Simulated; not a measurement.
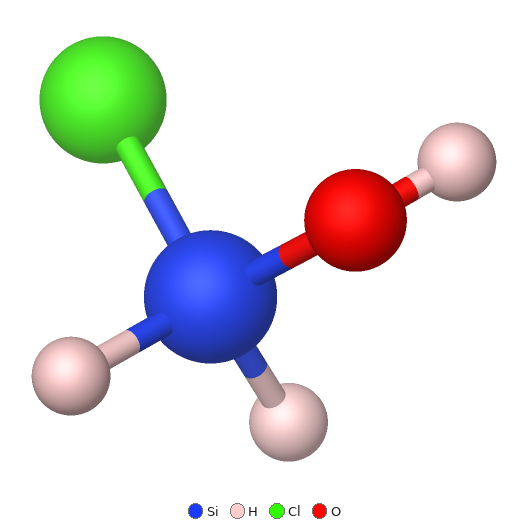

The geometry was computed by an optimisation with PBE0-D4/def2-TZVP. Properties computed with RKS PBE0-D4/def2-TZVPP.

Q: What is the LUMO energy (Kohn–Sham orbital)?

A: 0.17 eV.

Q: Estimate the HOMO energy (Kohn–Sham orbital).

A: −8.88 eV.

Run time: the PBE0-D4/def2-TZVPP run behind this (6 atoms in its input) took 0.85 s (wall time) on 4 threads of Arm Neoverse V2. The host was shared, and the program was a development build.
